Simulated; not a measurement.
# CH6BBrOSi: what the fields show

The calculation's input:

```
crystal:
  periodic: [false, false, false]
  atoms:
    - { symbol: B, position_ang: [-0.9796, 1.6937, 1.0748] }
    - { symbol: O, position_ang: [-0.9993, 0.2917, 0.8342] }
    - { symbol: Si, position_ang: [0.1937, 0.034, -0.3627] }
    - { symbol: C, position_ang: [0.7407, -1.7702, -0.3791] }
    - { symbol: Br, position_ang: [-0.531, 0.6212, -2.4081] }
    - { symbol: H, position_ang: [-0.3662, 2.2345, 1.9149] }
    - { symbol: H, position_ang: [-1.86531, 0.03653, 1.24042] }
    - { symbol: H, position_ang: [1.4821, 0.8155, -0.0353] }
    - { symbol: H, position_ang: [1.0496, -2.0665, 0.6643] }
    - { symbol: H, position_ang: [1.4533, -1.9581, -1.1158] }
    - { symbol: H, position_ang: [-0.2455, -2.3762, -0.604] }
basis:
  gaussian: { orbitals: def2-SVP }
hamiltonian:
  xc: b3lyp
relax:
  f_tol: 0.02
  max_steps: 50
output:
  orbitals: {}
```

Launched as:

```sh
dft run input.yaml --threads 2 --pin off --max-ram 3072MiB --backend cpu --events-out ev --progress --plain --runs-dir out
```

The fields are those of the run's last geometry, not of the input's.

These are results of RKS B3LYP/def2-SVP, not measurements.

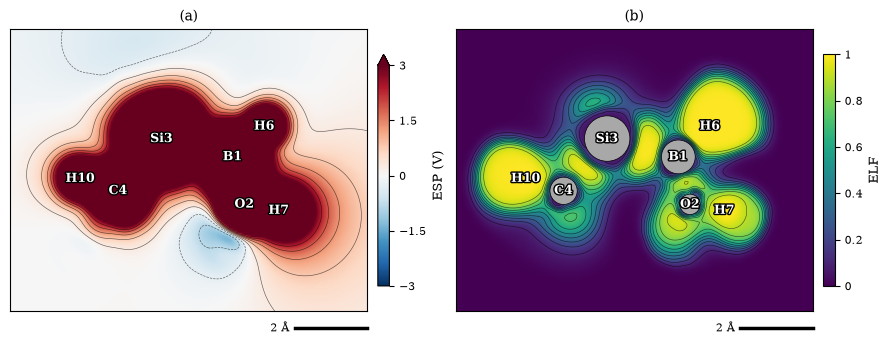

Figure 1. (a) molecular electrostatic potential; (b) electron localisation function on the plane of atoms O2, B1 and H6. Grey discs cover the atomic cores in the ELF map.

Question: What does the map show?

Answer:
- Atoms in the plane: B, O, Si, C and H.
- B–O (1.35 Å): the ELF peaks at about 0.90 between the atoms; a polar covalent bond.
- C–Si (1.88 Å): the ELF peaks at about 0.95 between the atoms; localised, covalent bonding.
- Si–B (2.03 Å): the ELF peaks at about 1 between the atoms (localised, covalent bonding).
- O–H (0.97 Å): the ELF climbs to about 1 towards the hydrogen, as it does in any bond to H (a covalent bond by its length).
- C–H (1.10 Å): the ELF climbs to about 1 towards the hydrogen; an ordinary covalent bond to hydrogen.
- The ELF also peaks beside O2, away from the bonds: lone-pair regions.
- In this plane, outside the dense part of the molecule, the potential is most negative (−1.3 V) near O2.

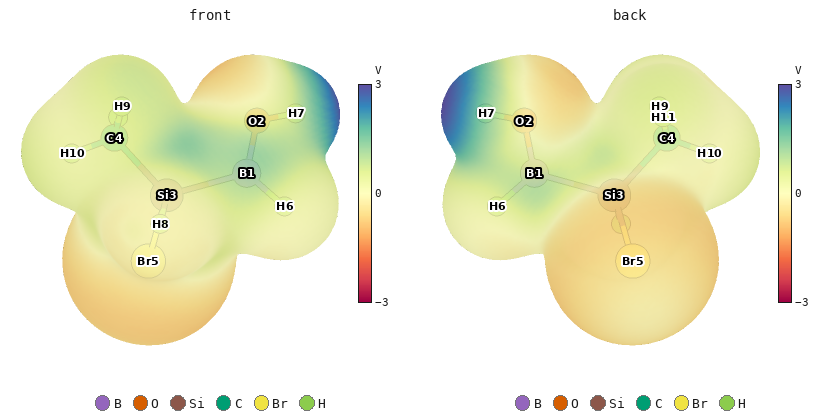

Figure 2. The electrostatic potential painted on the density surface at 0.002 e/bohr³, seen from the front and from behind; red is negative and blue positive.

Question: Describe the electrostatic potential map.

Answer: The most negative region (about −0.8 V) lies over O2 and Br5, the most positive (about +2.9 V) over H7.

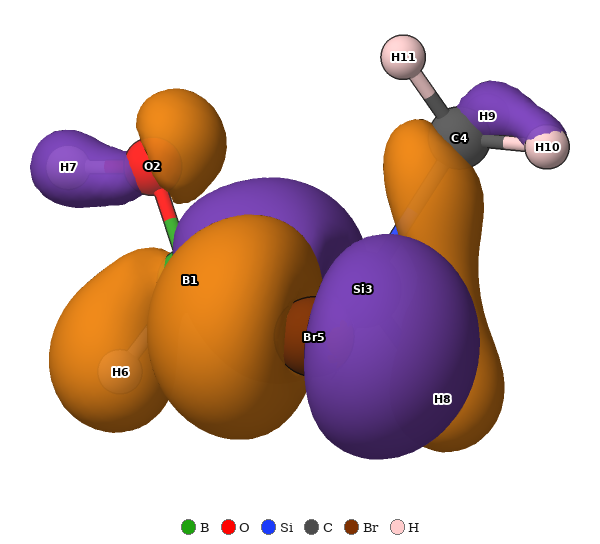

Figure 3. One frontier orbital at ±0.1 Å⁻³ᐟ² (orange and purple are the two phases), seen at an oblique angle.

Question: Which orbital is it: HOMO or LUMO?

Answer: The HOMO, at −7.15 eV. Its weight (Hirshfeld) is mainly on Br5 (about 50 %), B1 (about 15 %) and Si3 (about 15 %).

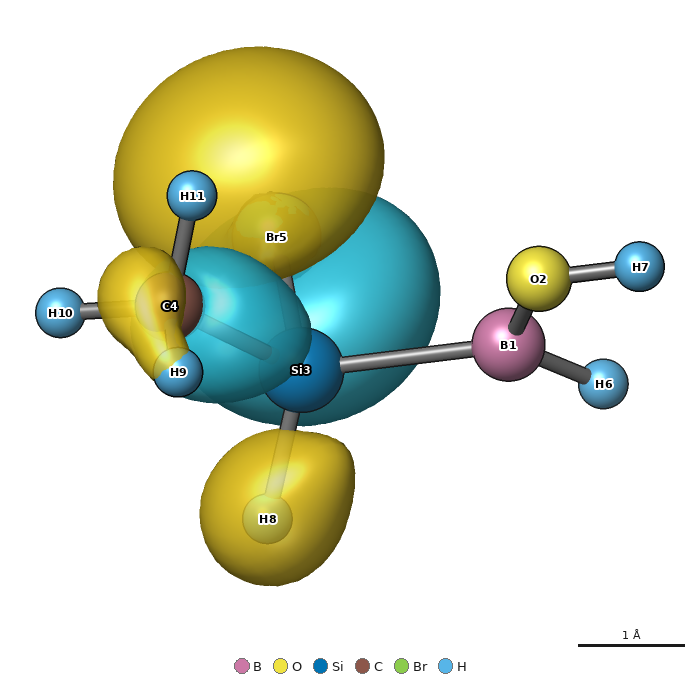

Figure 4. The HOMO−1 at ±0.1 Å⁻³ᐟ² (yellow and cyan are the two phases), seen from one side.

Question: What is the character of this orbital?

Answer: Its weight (Hirshfeld) is mainly on Br5 (about 80 %); largely a lone pair of Br5. Its energy is −7.49 eV.

Run time: the B3LYP/def2-SVP relaxation behind this (11 atoms in its input) took 55 s of wall time on 2 threads of Intel Xeon 6975P-C (Granite Rapids), with a peak memory of 0.33 GiB. The host was shared with other jobs. The program was a development build.
